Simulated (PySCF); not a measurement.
System: C₃H₇FSi (SMILES [CH2+][CH]C[SiH2]F) (charge +1, doublet).

Input file:

```
{"job": {"kind": "epr", "basis": "pcH-1"}, "charge": 1, "multiplicity": 2}
C     -1.784036     0.543604     0.622418
C     -0.897412    -0.460404     0.389007
C     -0.045863    -0.508245    -0.759794
Si     1.782449     0.279711    -0.189667
F      2.058997    -0.572638     1.120078
H     -2.503954     0.480709     1.422927
H     -1.826625     1.423954    -0.001571
H     -0.827378    -1.280263     1.093741
H     -0.355891     0.117361    -1.591611
H      0.241602    -1.511261    -1.063011
H      1.509607     1.649722     0.193296
H      2.649703    -0.162936    -1.261840
```

Run with:

```sh
OMP_NUM_THREADS=1 python probes_run.py task.json out
```

Geometry: GFN2-xTB.

Level of theory: UKS B3LYP, pcH-1 on C F H Si, non-relativistic, mean-field spin-orbit, GIAO in PySCF.

What will maps of the electron density, electron localisation function and spin density show?

C–C (1.36 Å): the density is about 2.3 e/Å³ at the midpoint; the ELF peaks at about 0.95 between the atoms; a covalent bond.
C–H (1.08 Å): ρ is about 2.1 e/Å³ halfway; the ELF climbs to about 1 towards the hydrogen, as it does in any bond to H (an ordinary covalent bond to hydrogen).
C–C (1.43 Å): the density is about 1.9 e/Å³ at the midpoint; the ELF peaks at about 0.95 between the atoms (a covalent bond).
The unpaired spin (1 electron) lies mostly on C1 (about 0.4), C3 (about 0.2), C2 (about 0.1) and Si4 (about 0.1), in electrons by Hirshfeld's partition.

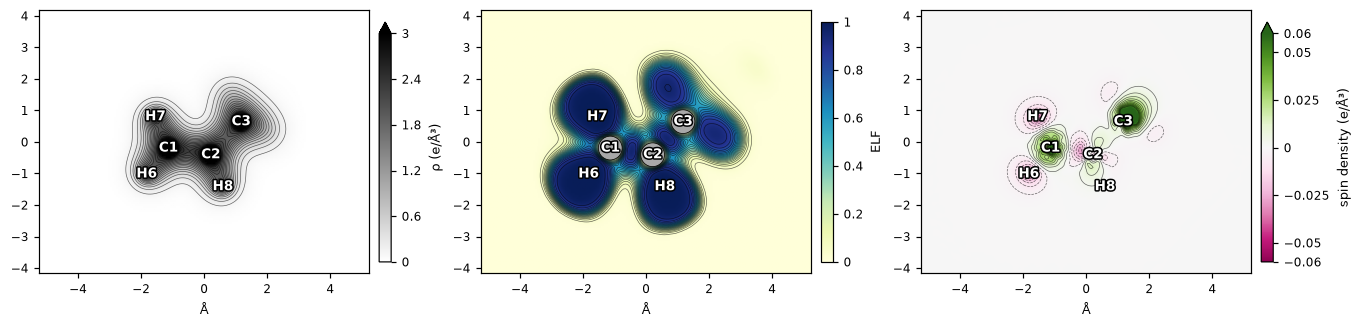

Computed electron density, electron localisation function and spin density on the plane of atoms C2, C1 and H7, in this order. Grey discs cover the atomic cores in the ELF map. 

The PySCF run behind this (12 atoms in its input) took 33 s of wall time on one thread of Arm Neoverse V2, with a peak memory of 0.8 GiB. The host was shared, so the time is rough.
